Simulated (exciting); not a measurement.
# Energy of BiP along an even scaling of the cell

System: BiP (P6/mmm, 2 atoms in the cell).
Method: Kohn-Sham DFT of a periodic cell, PBE, all-electron LAPW+lo, shipped species files, no spin polarisation (exciting sodium).

The 7 runs differ only in the geometry, by an even scaling of the cell at fixed fractional positions. The structure was built on a prototype by a generator; it need not be a known phase.

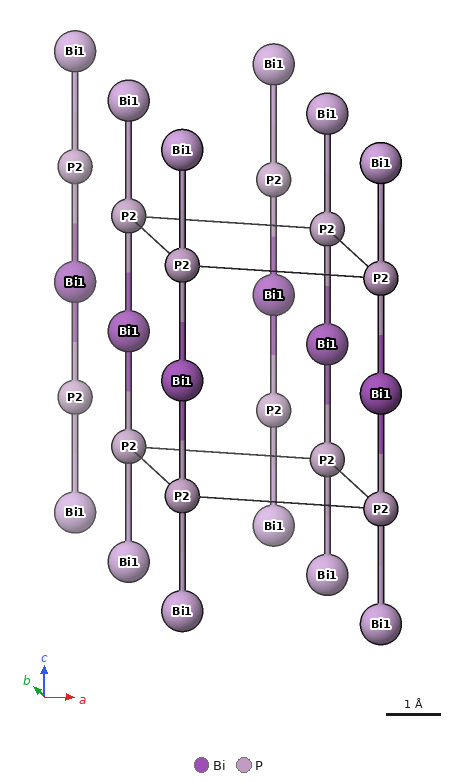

Figure 1. The structure of run 4 (ball-and-stick view of the cell of the calculation, repeated 1 × 2 × 1, seen slightly off an axis; neighbours outside the cell are drawn fainter; atoms are numbered from 1 in the order of the input). An atom can appear more than once, as a periodic image.

### Input of run 4
```
<input>
  <title>BiP</title>
  <structure speciespath="./" tshift="false">
    <crystal scale="1">
      <basevect>7.262224564513 0.000000000000 0.000000000000</basevect>
      <basevect>-3.631112282256 6.289270950124 0.000000000000</basevect>
      <basevect>0.000000000000 0.000000000000 8.412799603375</basevect>
    </crystal>
    <species speciesfile="Bi.xml" rmt="2.17">
      <atom coord="0.000000000000 0.000000000000 0.500000000000"/>
    </species>
    <species speciesfile="P.xml" rmt="1.89">
      <atom coord="0.000000000000 0.000000000000 0.000000000000"/>
    </species>
  </structure>
  <groundstate do="fromscratch" ngridk="8 8 6" rgkmax="7.8" gmaxvr="14" lmaxapw="10" lmaxmat="10" lmaxvr="8" xctype="GGA_PBE" stype="Fermi Dirac" swidth="0.00183747" nempty="10" ValenceRelativity="iora*" epsengy="1e-05" epspot="1e-05" maxscl="60" tforce="true" outputlevel="normal"/>
</input>
```

Command:
```bash
OMP_NUM_THREADS=1 exciting_smp
```

Lattice vectors (Å) and fractional positions of run 4:
```
   3.843004    0.000000    0.000000
  -1.921502    3.328139    0.000000
   0.000000    0.000000    4.451862
Bi  0.000000  0.000000  0.500000
P   0.000000  0.000000  0.000000
```

Run 2 has the same physical settings and fractional positions; its lattice vectors (Å) are:
```
   3.791065    0.000000    0.000000
  -1.895532    3.283158    0.000000
   0.000000    0.000000    4.391694
```

### Results, with one run withheld

| run | volume per atom (Å³) | free energy per atom, from the lowest run given (meV) |
| --- | --- | --- |
| 1 | 26.762 | 438.69 |
| 2 | 27.331 | ? |
| 3 | 27.900 | 259.34 |
| 4 | 28.470 | 183.18 |
| 5 | 29.039 | 115.23 |
| 6 | 29.609 | 54.40 |
| 7 | 30.178 | 0.00 |

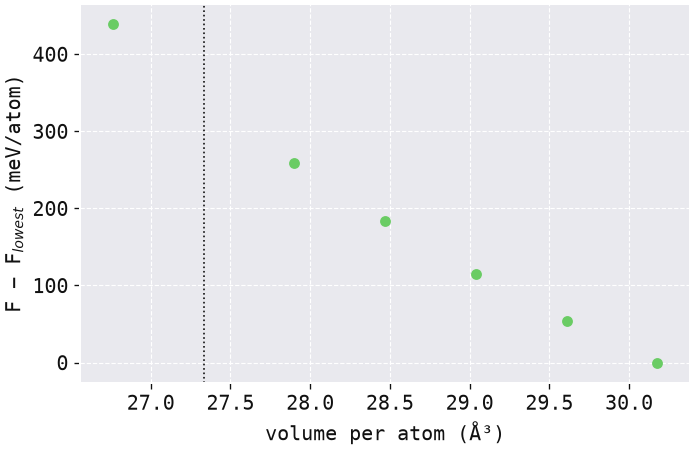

Figure 2. Free energy per atom of the runs given; the dotted line marks run 2.

What should run 2 give?

A cubic polynomial in V^(−2/3) (the Birch–Murnaghan form), fitted to the 6 runs given, misses them by at most 0.06 meV per atom. With x = V^(−2/3) − 0.10687 Å⁻², it reads F = 164.19 + 49217 x + 1.3504e+06 x² + 8.3779e+06 x³ (meV per atom). At run 2 it gives 344.08 meV per atom, and the run itself gives 344.14. The fit has no minimum inside this range.

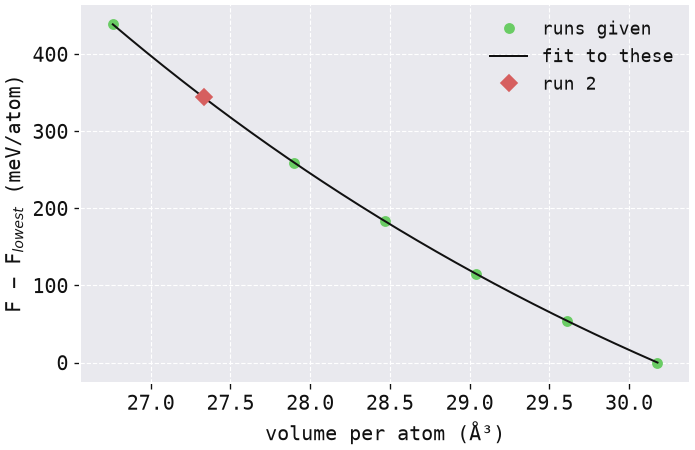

Figure 3. The fit and the withheld run.

### Some lines of the output (run 2)
```
[...]
 Absolute change in total energy   (target) :  0.382502E-03  ( 0.100000E-04)
 Total energy                               :    -21923.51376519
 Fermi energy                               :         0.22842853
 DOS at Fermi energy (states/Ha/cell)       :        24.71909830
 Absolute change in total energy   (target) :  0.514103E-04  ( 0.100000E-04)
 Total energy                               :    -21923.51376174
 Fermi energy                               :         0.22842854
 DOS at Fermi energy (states/Ha/cell)       :        24.71910681
 Absolute change in total energy   (target) :  0.345355E-05  ( 0.100000E-04)
 Total energy                               :    -21923.51376192
 DOS at Fermi energy (states/Ha/cell)       :        24.71910749
 Absolute change in total energy   (target) :  0.187923E-06  ( 0.100000E-04)
 Total energy                               :    -21923.51376161
 DOS at Fermi energy (states/Ha/cell)       :        24.71910812
```

Notes: Spin–orbit coupling is left out, which matters for Bi.

Wall time of the runs with 2 atoms in the input: PBE equation of state (6 runs), 3 to 3.7 min each; PBE single point, 3.4 min. They ran on one thread of Arm Neoverse V1. This isn't a like-for-like benchmark. The hosts were shared with other jobs.
